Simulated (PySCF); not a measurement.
```yaml
atoms:
  - { symbol: S, position_ang: [-2.6459, 2.0653, 0.4249] }
  - { symbol: Si, position_ang: [-3.0555, 0.1127, -0.3695] }
  - { symbol: Si, position_ang: [-1.1651, -0.7218, -1.4089] }
  - { symbol: C, position_ang: [0.3691, -0.3420, -0.3542] }
  - { symbol: C, position_ang: [1.4429, -1.2128, -0.1989] }
  - { symbol: C, position_ang: [2.5230, -0.8331, 0.5794] }
  - { symbol: C, position_ang: [2.5025, 0.4137, 1.1850] }
  - { symbol: C, position_ang: [1.3909, 1.2166, 0.9838] }
  - { symbol: N, position_ang: [0.3607, 0.8513, 0.2422] }
  - { symbol: H, position_ang: [-1.3239, 1.8854, 0.4726] }
  - { symbol: H, position_ang: [-3.5371, -0.7027, 0.7496] }
  - { symbol: H, position_ang: [-4.1875, 0.3219, -1.2686] }
  - { symbol: H, position_ang: [-1.2048, -2.1803, -1.5774] }
  - { symbol: H, position_ang: [-0.9037, -0.1470, -2.7346] }
  - { symbol: H, position_ang: [1.4215, -2.1758, -0.6865] }
  - { symbol: H, position_ang: [3.3670, -1.4953, 0.7125] }
  - { symbol: H, position_ang: [3.3220, 0.7533, 1.7991] }
  - { symbol: H, position_ang: [1.3152, 2.1968, 1.4378] }
```

Geometry: GFN2-xTB.

The calculation used PySCF, PBE0/pcSseg-1, SCF density, gas phase, non-relativistic.

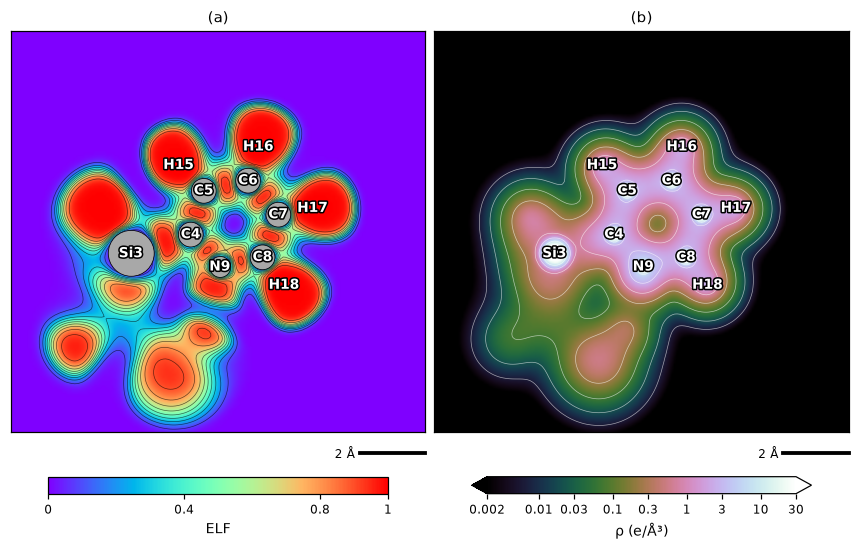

C₅H₉NSSi₂ (SMILES S[SiH2][SiH2]c1ccccn1). (a) electron localisation function; (b) total electron density on the plane of atoms C7, C6 and H16. Grey discs cover the atomic cores in the ELF map.

**Describe what can be read from this map.**

The plane passes through Si, C, N and H nuclei.
C–N (1.32 Å): ρ is about 2.5 e/Å³ halfway; the ELF peaks at about 0.90 between the atoms: a covalent bond.
C–C (1.38 Å): ρ is about 2.1 e/Å³ halfway; the ELF peaks at about 0.95 between the atoms (localised, covalent bonding).
C–Si (1.90 Å): ρ at the midpoint is about 0.92 e/Å³; the ELF peaks at about 1 between the atoms, as expected for localised, covalent bonding.
C–H (1.08 Å): the density is about 2 e/Å³ at the midpoint; the ELF climbs to about 1 towards the hydrogen, as it does in any bond to H (an ordinary covalent bond to hydrogen).
The ELF also peaks beside S1, away from the bonds: lone-pair regions.

Run time: the PBE0/pcSseg-1 NMR shielding run behind this (18 atoms in its input) took 1.7 min of wall time on one thread of Arm Neoverse N1, with a peak memory of 1 GiB. The host was shared with other jobs.
